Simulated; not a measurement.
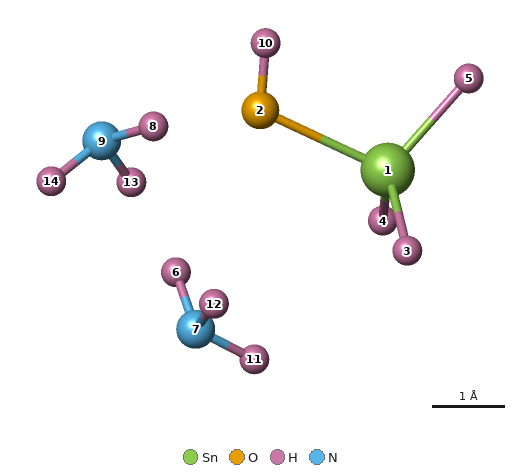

*The structure as given in the input (ball-and-stick view, seen at a tilt; atoms are numbered from 1 in the order of the input). Sticks mark near contacts.*

**Run report: SnN₂H₁₀O, molecular dynamics (part 1 of 4)**

SnN₂H₁₀O, computed with RKS PBE0-D4/def2-SVP.

It belongs to a series of runs on one base structure; here: dynamics from the highest image of the converged band. Figures and captions count atoms from 1; the log counts them from 0 in places.

Input
```yaml
crystal:
  periodic: [false, false, false]
  atoms:
    - { symbol: Sn, position_ang: [0.29156, 2.021284, 0.270035] }
    - { symbol: O, position_ang: [1.392881, 0.376543, -0.052407] }
    - { symbol: H, position_ang: [-0.22518, 2.591384, -1.255452] }
    - { symbol: H, position_ang: [-1.001796, 1.568876, 1.290118] }
    - { symbol: H, position_ang: [1.338505, 3.143056, 1.041599] }
    - { symbol: H, position_ang: [-0.876117, -0.994255, -0.57767] }
    - { symbol: "N", position_ang: [-1.385138, -0.589184, -1.362651] }
    - { symbol: H, position_ang: [0.798348, -1.406049, 0.663598] }
    - { symbol: "N", position_ang: [0.403449, -2.28214, 1.016792] }
    - { symbol: H, position_ang: [2.308085, 0.49628, 0.226154] }
    - { symbol: H, position_ang: [-2.037223, 0.103729, -1.003844] }
    - { symbol: H, position_ang: [-0.701432, -0.112526, -1.94569] }
    - { symbol: H, position_ang: [-0.475613, -2.05951, 1.479107] }
    - { symbol: H, position_ang: [0.16977, -2.857587, 0.210308] }
basis:
  gaussian: { orbitals: def2-SVP }
hamiltonian:
  xc: pbe0
  dispersion: d4
md:
  timestep: 0.5
  n_steps: 200
  ensemble: nve
  temperature: 100.0
  initial_velocities: maxwell_boltzmann
  seed: 8403
```

Hardware: 2 threads of Intel Xeon (Granite Rapids), 16 GiB of memory available, shared host.

Launched with:
```bash
dft run input.yaml --threads 2 --pin off --max-ram 3072MiB --backend cpu --events-out ev --progress --plain --runs-dir out
```

What the program printed
```
Engine: dft, x86_64-unknown-linux-gnu
Functional definition: PBE0
  parameter a = 0.25
  parameter kappa = 0.804
  parameter beta = 0.06672455060314922
  exchange = (1 - a)*pbe_x(kappa = kappa, mu = beta*pi^2/3) + a*exact_x
  correlation = pbe_c(beta = beta)
1375 factors; integrals over basis functions are off by at most 3.4e-4 eV
mean field evaluation 1: about -10999.1950 eV, gradient 7.9e1 eV
mean field evaluation 2: about -10978.2898 eV, gradient 1.2e2 eV
mean field evaluation 4: about -11011.1313 eV, gradient 7.3e0 eV
mean field evaluation 8: about -11011.2621 eV, gradient 1.0e-1 eV
mean field -11011.26209727 eV, -404.6564183732 hartree, gradient 2.2e-5 eV, S^2 0.000000; 0 other end points of the search recorded, 0 dependent functions left out
the calculation of the forces begins
reference -11011.26213234 eV, -404.6564196619 hartree; 27, 27 occupied and 91, 91 virtual orbitals, 1375 factors
md step     0: t =     0.00 fs  T =   100.0 K  F+E_penalty+E_count = -11011.45198536 eV  E_kin = 0.155112 eV  conserved = -11011.29687336 eV  (26 SCF iters)
these checks for a lower state are left out or cut short: starts, cluster_reference, orbital_swaps, neighbouring_geometries, increment
1375 factors; integrals over basis functions are off by at most 3.3e-4 eV
mean field evaluation 16: about -11011.2265 eV, gradient 8.3e-1 eV
mean field -11011.25912746 eV, -404.6563092345 hartree, gradient 8.5e-6 eV, S^2 0.000000; 0 other end points of the search recorded, 0 dependent functions left out
the calculation of the forces begins
reference -11011.25916249 eV, -404.6563105220 hartree; 27, 27 occupied and 91, 91 virtual orbitals, 1375 factors
md step     1: t =     0.50 fs  T =    98.2 K  F+E_penalty+E_count = -11011.44917034 eV  E_kin = 0.152352 eV  conserved = -11011.29681882 eV  (31 SCF iters)
[... from here on the SCF iterations and repeated set-up lines of each step are left out, up to the last step ...]
md step     2: t =     1.00 fs  T =    93.2 K  F+E_penalty+E_count = -11011.44127543 eV  E_kin = 0.144597 eV  conserved = -11011.29667797 eV  (31 SCF iters)
md step     3: t =     1.50 fs  T =    86.4 K  F+E_penalty+E_count = -11011.43049886 eV  E_kin = 0.133991 eV  conserved = -11011.29650790 eV  (31 SCF iters)
md step     4: t =     2.00 fs  T =    79.4 K  F+E_penalty+E_count = -11011.41949719 eV  E_kin = 0.123123 eV  conserved = -11011.29637432 eV  (24 SCF iters)
md step     5: t =     2.50 fs  T =    73.5 K  F+E_penalty+E_count = -11011.41036381 eV  E_kin = 0.114042 eV  conserved = -11011.29632215 eV  (23 SCF iters)
md step     6: t =     3.00 fs  T =    69.4 K  F+E_penalty+E_count = -11011.40392964 eV  E_kin = 0.107573 eV  conserved = -11011.29635654 eV  (24 SCF iters)
md step     7: t =     3.50 fs  T =    66.6 K  F+E_penalty+E_count = -11011.39967819 eV  E_kin = 0.103234 eV  conserved = -11011.29644416 eV  (24 SCF iters)
md step     8: t =     4.00 fs  T =    64.3 K  F+E_penalty+E_count = -11011.39625989 eV  E_kin = 0.099728 eV  conserved = -11011.29653180 eV  (23 SCF iters)
md step     9: t =     4.50 fs  T =    61.7 K  F+E_penalty+E_count = -11011.39231807 eV  E_kin = 0.095746 eV  conserved = -11011.29657215 eV  (24 SCF iters)
md step    10: t =     5.00 fs  T =    58.5 K  F+E_penalty+E_count = -11011.38723127 eV  E_kin = 0.090688 eV  conserved = -11011.29654326 eV  (24 SCF iters)
md step    11: t =     5.50 fs  T =    54.8 K  F+E_penalty+E_count = -11011.38145707 eV  E_kin = 0.085000 eV  conserved = -11011.29645705 eV  (24 SCF iters)
md step    12: t =     6.00 fs  T =    51.6 K  F+E_penalty+E_count = -11011.37634277 eV  E_kin = 0.079988 eV  conserved = -11011.29635453 eV  (23 SCF iters)
md step    13: t =     6.50 fs  T =    49.8 K  F+E_penalty+E_count = -11011.37347965 eV  E_kin = 0.077190 eV  conserved = -11011.29628927 eV  (24 SCF iters)
md step    14: t =     7.00 fs  T =    50.0 K  F+E_penalty+E_count = -11011.37386942 eV  E_kin = 0.077567 eV  conserved = -11011.29630244 eV  (24 SCF iters)
md step    15: t =     7.50 fs  T =    52.1 K  F+E_penalty+E_count = -11011.37728967 eV  E_kin = 0.080889 eV  conserved = -11011.29640049 eV  (24 SCF iters)
md step    16: t =     8.00 fs  T =    55.2 K  F+E_penalty+E_count = -11011.38220015 eV  E_kin = 0.085652 eV  conserved = -11011.29654825 eV  (24 SCF iters)
md step    17: t =     8.50 fs  T =    57.8 K  F+E_penalty+E_count = -11011.38629136 eV  E_kin = 0.089608 eV  conserved = -11011.29668377 eV  (24 SCF iters)
md step    18: t =     9.00 fs  T =    58.5 K  F+E_penalty+E_count = -11011.38744222 eV  E_kin = 0.090694 eV  conserved = -11011.29674863 eV  (31 SCF iters)
md step    19: t =     9.50 fs  T =    56.7 K  F+E_penalty+E_count = -11011.38462276 eV  E_kin = 0.087906 eV  conserved = -11011.29671678 eV  (32 SCF iters)
md step    20: t =    10.00 fs  T =    52.7 K  F+E_penalty+E_count = -11011.37830168 eV  E_kin = 0.081696 eV  conserved = -11011.29660585 eV  (27 SCF iters)
md step    21: t =    10.50 fs  T =    47.5 K  F+E_penalty+E_count = -11011.37017919 eV  E_kin = 0.073712 eV  conserved = -11011.29646676 eV  (24 SCF iters)
md step    22: t =    11.00 fs  T =    42.6 K  F+E_penalty+E_count = -11011.36240567 eV  E_kin = 0.066048 eV  conserved = -11011.29635748 eV  (23 SCF iters)
md step    23: t =    11.50 fs  T =    38.9 K  F+E_penalty+E_count = -11011.35668563 eV  E_kin = 0.060370 eV  conserved = -11011.29631590 eV  (23 SCF iters)
md step    24: t =    12.00 fs  T =    37.0 K  F+E_penalty+E_count = -11011.35368437 eV  E_kin = 0.057339 eV  conserved = -11011.29634546 eV  (23 SCF iters)
md step    25: t =    12.50 fs  T =    36.5 K  F+E_penalty+E_count = -11011.35296345 eV  E_kin = 0.056545 eV  conserved = -11011.29641887 eV  (24 SCF iters)
md step    26: t =    13.00 fs  T =    36.7 K  F+E_penalty+E_count = -11011.35339616 eV  E_kin = 0.056902 eV  conserved = -11011.29649466 eV  (24 SCF iters)
md step    27: t =    13.50 fs  T =    36.9 K  F+E_penalty+E_count = -11011.35381148 eV  E_kin = 0.057275 eV  conserved = -11011.29653631 eV  (24 SCF iters)
md step    28: t =    14.00 fs  T =    36.8 K  F+E_penalty+E_count = -11011.35356892 eV  E_kin = 0.057043 eV  conserved = -11011.29652542 eV  (23 SCF iters)
md step    29: t =    14.50 fs  T =    36.4 K  F+E_penalty+E_count = -11011.35285050 eV  E_kin = 0.056384 eV  conserved = -11011.29646673 eV  (24 SCF iters)
md step    30: t =    15.00 fs  T =    36.2 K  F+E_penalty+E_count = -11011.35258504 eV  E_kin = 0.056199 eV  conserved = -11011.29638604 eV  (24 SCF iters)
md step    31: t =    15.50 fs  T =    37.2 K  F+E_penalty+E_count = -11011.35403892 eV  E_kin = 0.057717 eV  conserved = -11011.29632161 eV  (24 SCF iters)
md step    32: t =    16.00 fs  T =    39.9 K  F+E_penalty+E_count = -11011.35821318 eV  E_kin = 0.061903 eV  conserved = -11011.29630997 eV  (24 SCF iters)
md step    33: t =    16.50 fs  T =    44.4 K  F+E_penalty+E_count = -11011.36527886 eV  E_kin = 0.068911 eV  conserved = -11011.29636820 eV  (23 SCF iters)
md step    34: t =    17.00 fs  T =    50.2 K  F+E_penalty+E_count = -11011.37432167 eV  E_kin = 0.077840 eV  conserved = -11011.29648202 eV  (24 SCF iters)
md step    35: t =    17.50 fs  T =    56.1 K  F+E_penalty+E_count = -11011.38357239 eV  E_kin = 0.086964 eV  conserved = -11011.29660870 eV  (24 SCF iters)
md step    36: t =    18.00 fs  T =    60.8 K  F+E_penalty+E_count = -11011.39106958 eV  E_kin = 0.094373 eV  conserved = -11011.29669674 eV  (24 SCF iters)
md step    37: t =    18.50 fs  T =    63.7 K  F+E_penalty+E_count = -11011.39545193 eV  E_kin = 0.098740 eV  conserved = -11011.29671178 eV  (25 SCF iters)
md step    38: t =    19.00 fs  T =    64.4 K  F+E_penalty+E_count = -11011.39648675 eV  E_kin = 0.099833 eV  conserved = -11011.29665325 eV  (23 SCF iters)
md step    39: t =    19.50 fs  T =    63.5 K  F+E_penalty+E_count = -11011.39507993 eV  E_kin = 0.098527 eV  conserved = -11011.29655298 eV  (24 SCF iters)
md step    40: t =    20.00 fs  T =    62.1 K  F+E_penalty+E_count = -11011.39278847 eV  E_kin = 0.096331 eV  conserved = -11011.29645759 eV  (24 SCF iters)
md step    41: t =    20.50 fs  T =    61.0 K  F+E_penalty+E_count = -11011.39109925 eV  E_kin = 0.094693 eV  conserved = -11011.29640626 eV  (24 SCF iters)
md step    42: t =    21.00 fs  T =    60.9 K  F+E_penalty+E_count = -11011.39081873 eV  E_kin = 0.094404 eV  conserved = -11011.29641463 eV  (23 SCF iters)
md step    43: t =    21.50 fs  T =    61.5 K  F+E_penalty+E_count = -11011.39182539 eV  E_kin = 0.095354 eV  conserved = -11011.29647112 eV  (26 SCF iters)
md step    44: t =    22.00 fs  T =    62.3 K  F+E_penalty+E_count = -11011.39324347 eV  E_kin = 0.096698 eV  conserved = -11011.29654592 eV  (24 SCF iters)
md step    45: t =    22.50 fs  T =    62.7 K  F+E_penalty+E_count = -11011.39390694 eV  E_kin = 0.097302 eV  conserved = -11011.29660498 eV  (24 SCF iters)
md step    46: t =    23.00 fs  T =    62.1 K  F+E_penalty+E_count = -11011.39289207 eV  E_kin = 0.096269 eV  conserved = -11011.29662347 eV  (24 SCF iters)
md step    47: t =    23.50 fs  T =    60.2 K  F+E_penalty+E_count = -11011.38991108 eV  E_kin = 0.093318 eV  conserved = -11011.29659319 eV  (24 SCF iters)
md step    48: t =    24.00 fs  T =    57.3 K  F+E_penalty+E_count = -11011.38544244 eV  E_kin = 0.088918 eV  conserved = -11011.29652462 eV  (24 SCF iters)
md step    49: t =    24.50 fs  T =    54.2 K  F+E_penalty+E_count = -11011.38056256 eV  E_kin = 0.084119 eV  conserved = -11011.29644400 eV  (25 SCF iters)
md step    50: t =    25.00 fs  T =    51.7 K  F+E_penalty+E_count = -11011.37653011 eV  E_kin = 0.080145 eV  conserved = -11011.29638465 eV  (25 SCF iters)
md step    51: t =    25.50 fs  T =    50.2 K  F+E_penalty+E_count = -11011.37426457 eV  E_kin = 0.077891 eV  conserved = -11011.29637338 eV  (24 SCF iters)
md step    52: t =    26.00 fs  T =    50.0 K  F+E_penalty+E_count = -11011.37393561 eV  E_kin = 0.077519 eV  conserved = -11011.29641620 eV  (23 SCF iters)
md step    53: t =    26.50 fs  T =    50.5 K  F+E_penalty+E_count = -11011.37487655 eV  E_kin = 0.078384 eV  conserved = -11011.29649302 eV  (25 SCF iters)
md step    54: t =    27.00 fs  T =    51.1 K  F+E_penalty+E_count = -11011.37589820 eV  E_kin = 0.079332 eV  conserved = -11011.29656645 eV  (25 SCF iters)
md step    55: t =    27.50 fs  T =    51.1 K  F+E_penalty+E_count = -11011.37586497 eV  E_kin = 0.079264 eV  conserved = -11011.29660096 eV  (24 SCF iters)
md step    56: t =    28.00 fs  T =    50.1 K  F+E_penalty+E_count = -11011.37424098 eV  E_kin = 0.077660 eV  conserved = -11011.29658113 eV  (24 SCF iters)
md step    57: t =    28.50 fs  T =    48.2 K  F+E_penalty+E_count = -11011.37132735 eV  E_kin = 0.074808 eV  conserved = -11011.29651889 eV  (24 SCF iters)
md step    58: t =    29.00 fs  T =    46.2 K  F+E_penalty+E_count = -11011.36808052 eV  E_kin = 0.071634 eV  conserved = -11011.29644645 eV  (24 SCF iters)
md step    59: t =    29.50 fs  T =    44.6 K  F+E_penalty+E_count = -11011.36561730 eV  E_kin = 0.069218 eV  conserved = -11011.29639955 eV  (24 SCF iters)
md step    60: t =    30.00 fs  T =    44.0 K  F+E_penalty+E_count = -11011.36466356 eV  E_kin = 0.068264 eV  conserved = -11011.29639986 eV  (24 SCF iters)
md step    61: t =    30.50 fs  T =    44.3 K  F+E_penalty+E_count = -11011.36521550 eV  E_kin = 0.068770 eV  conserved = -11011.29644586 eV  (23 SCF iters)
md step    62: t =    31.00 fs  T =    45.2 K  F+E_penalty+E_count = -11011.36655620 eV  E_kin = 0.070040 eV  conserved = -11011.29651620 eV  (24 SCF iters)
md step    63: t =    31.50 fs  T =    45.8 K  F+E_penalty+E_count = -11011.36758101 eV  E_kin = 0.070999 eV  conserved = -11011.29658170 eV  (23 SCF iters)
md step    64: t =    32.00 fs  T =    45.5 K  F+E_penalty+E_count = -11011.36725180 eV  E_kin = 0.070634 eV  conserved = -11011.29661802 eV  (24 SCF iters)
md step    65: t =    32.50 fs  T =    44.1 K  F+E_penalty+E_count = -11011.36498468 eV  E_kin = 0.068372 eV  conserved = -11011.29661291 eV  (26 SCF iters)
md step    66: t =    33.00 fs  T =    41.4 K  F+E_penalty+E_count = -11011.36084951 eV  E_kin = 0.064281 eV  conserved = -11011.29656804 eV  (24 SCF iters)
md step    67: t =    33.50 fs  T =    38.1 K  F+E_penalty+E_count = -11011.35554645 eV  E_kin = 0.059049 eV  conserved = -11011.29649783 eV  (24 SCF iters)
md step    68: t =    34.00 fs  T =    34.7 K  F+E_penalty+E_count = -11011.35018016 eV  E_kin = 0.053755 eV  conserved = -11011.29642510 eV  (25 SCF iters)
md step    69: t =    34.50 fs  T =    31.9 K  F+E_penalty+E_count = -11011.34589442 eV  E_kin = 0.049519 eV  conserved = -11011.29637543 eV  (24 SCF iters)
md step    70: t =    35.00 fs  T =    30.4 K  F+E_penalty+E_count = -11011.34347120 eV  E_kin = 0.047104 eV  conserved = -11011.29636729 eV  (25 SCF iters)
md step    71: t =    35.50 fs  T =    30.1 K  F+E_penalty+E_count = -11011.34304658 eV  E_kin = 0.046644 eV  conserved = -11011.29640226 eV  (23 SCF iters)
md step    72: t =    36.00 fs  T =    30.7 K  F+E_penalty+E_count = -11011.34409183 eV  E_kin = 0.047631 eV  conserved = -11011.29646119 eV  (23 SCF iters)
md step    73: t =    36.50 fs  T =    31.7 K  F+E_penalty+E_count = -11011.34571266 eV  E_kin = 0.049201 eV  conserved = -11011.29651127 eV  (23 SCF iters)
md step    74: t =    37.00 fs  T =    32.6 K  F+E_penalty+E_count = -11011.34715390 eV  E_kin = 0.050631 eV  conserved = -11011.29652250 eV  (24 SCF iters)
md step    75: t =    37.50 fs  T =    33.4 K  F+E_penalty+E_count = -11011.34825456 eV  E_kin = 0.051769 eV  conserved = -11011.29648570 eV  (24 SCF iters)
md step    76: t =    38.00 fs  T =    34.3 K  F+E_penalty+E_count = -11011.34958448 eV  E_kin = 0.053165 eV  conserved = -11011.29641968 eV  (24 SCF iters)
md step    77: t =    38.50 fs  T =    36.0 K  F+E_penalty+E_count = -11011.35215461 eV  E_kin = 0.055792 eV  conserved = -11011.29636239 eV  (24 SCF iters)
md step    78: t =    39.00 fs  T =    39.0 K  F+E_penalty+E_count = -11011.35683925 eV  E_kin = 0.060490 eV  conserved = -11011.29634960 eV  (24 SCF iters)
md step    79: t =    39.50 fs  T =    43.5 K  F+E_penalty+E_count = -11011.36382745 eV  E_kin = 0.067432 eV  conserved = -11011.29639577 eV  (24 SCF iters)
md step    80: t =    40.00 fs  T =    48.9 K  F+E_penalty+E_count = -11011.37239732 eV  E_kin = 0.075910 eV  conserved = -11011.29648774 eV  (23 SCF iters)
md step    81: t =    40.50 fs  T =    54.5 K  F+E_penalty+E_count = -11011.38111248 eV  E_kin = 0.084519 eV  conserved = -11011.29659353 eV  (23 SCF iters)
md step    82: t =    41.00 fs  T =    59.1 K  F+E_penalty+E_count = -11011.38831472 eV  E_kin = 0.091637 eV  conserved = -11011.29667779 eV  (24 SCF iters)
md step    83: t =    41.50 fs  T =    61.9 K  F+E_penalty+E_count = -11011.39267769 eV  E_kin = 0.095963 eV  conserved = -11011.29671486 eV  (24 SCF iters)
md step    84: t =    42.00 fs  T =    62.5 K  F+E_penalty+E_count = -11011.39361606 eV  E_kin = 0.096921 eV  conserved = -11011.29669521 eV  (25 SCF iters)
md step    85: t =    42.50 fs  T =    61.1 K  F+E_penalty+E_count = -11011.39144007 eV  E_kin = 0.094813 eV  conserved = -11011.29662667 eV  (24 SCF iters)
md step    86: t =    43.00 fs  T =    58.5 K  F+E_penalty+E_count = -11011.38722998 eV  E_kin = 0.090697 eV  conserved = -11011.29653258 eV  (24 SCF iters)
md step    87: t =    43.50 fs  T =    55.5 K  F+E_penalty+E_count = -11011.38246250 eV  E_kin = 0.086016 eV  conserved = -11011.29644619 eV  (26 SCF iters)
md step    88: t =    44.00 fs  T =    52.9 K  F+E_penalty+E_count = -11011.37848583 eV  E_kin = 0.082086 eV  conserved = -11011.29639967 eV  (24 SCF iters)
md step    89: t =    44.50 fs  T =    51.3 K  F+E_penalty+E_count = -11011.37602326 eV  E_kin = 0.079614 eV  conserved = -11011.29640879 eV  (24 SCF iters)
md step    90: t =    45.00 fs  T =    50.6 K  F+E_penalty+E_count = -11011.37493823 eV  E_kin = 0.078476 eV  conserved = -11011.29646174 eV  (23 SCF iters)
md step    91: t =    45.50 fs  T =    50.2 K  F+E_penalty+E_count = -11011.37442591 eV  E_kin = 0.077904 eV  conserved = -11011.29652156 eV  (23 SCF iters)
md step    92: t =    46.00 fs  T =    49.7 K  F+E_penalty+E_count = -11011.37358303 eV  E_kin = 0.077038 eV  conserved = -11011.29654547 eV  (23 SCF iters)
md step    93: t =    46.50 fs  T =    48.7 K  F+E_penalty+E_count = -11011.37205827 eV  E_kin = 0.075547 eV  conserved = -11011.29651110 eV  (24 SCF iters)
md step    94: t =    47.00 fs  T =    47.7 K  F+E_penalty+E_count = -11011.37038783 eV  E_kin = 0.073956 eV  conserved = -11011.29643221 eV  (23 SCF iters)
md step    95: t =    47.50 fs  T =    47.3 K  F+E_penalty+E_count = -11011.36978268 eV  E_kin = 0.073431 eV  conserved = -11011.29635195 eV  (23 SCF iters)
md step    96: t =    48.00 fs  T =    48.4 K  F+E_penalty+E_count = -11011.37146944 eV  E_kin = 0.075152 eV  conserved = -11011.29631792 eV  (24 SCF iters)
md step    97: t =    48.50 fs  T =    51.3 K  F+E_penalty+E_count = -11011.37596335 eV  E_kin = 0.079609 eV  conserved = -11011.29635471 eV  (23 SCF iters)
md step    98: t =    49.00 fs  T =    55.6 K  F+E_penalty+E_count = -11011.38268480 eV  E_kin = 0.086232 eV  conserved = -11011.29645241 eV  (23 SCF iters)
md step    99: t =    49.50 fs  T =    60.3 K  F+E_penalty+E_count = -11011.39010407 eV  E_kin = 0.093529 eV  conserved = -11011.29657467 eV  (23 SCF iters)
md step   100: t =    50.00 fs  T =    64.2 K  F+E_penalty+E_count = -11011.39629864 eV  E_kin = 0.099620 eV  conserved = -11011.29667824 eV  (24 SCF iters)
md step   101: t =    50.50 fs  T =    66.3 K  F+E_penalty+E_count = -11011.39962801 eV  E_kin = 0.102897 eV  conserved = -11011.29673124 eV  (31 SCF iters)
md step   102: t =    51.00 fs  T =    66.1 K  F+E_penalty+E_count = -11011.39924430 eV  E_kin = 0.102523 eV  conserved = -11011.29672172 eV  (31 SCF iters)
md step   103: t =    51.50 fs  T =    63.6 K  F+E_penalty+E_count = -11011.39528841 eV  E_kin = 0.098630 eV  conserved = -11011.29665882 eV  (31 SCF iters)
md step   104: t =    52.00 fs  T =    59.4 K  F+E_penalty+E_count = -11011.38874981 eV  E_kin = 0.092182 eV  conserved = -11011.29656815 eV  (32 SCF iters)
```

Timing: the PBE0-D4/def2-SVP dynamics run behind this (14 atoms in its input) needed 6.7 min (wall time) on 2 threads of Intel Xeon 6975P-C (Granite Rapids). The machine was shared, and the program was a development build.
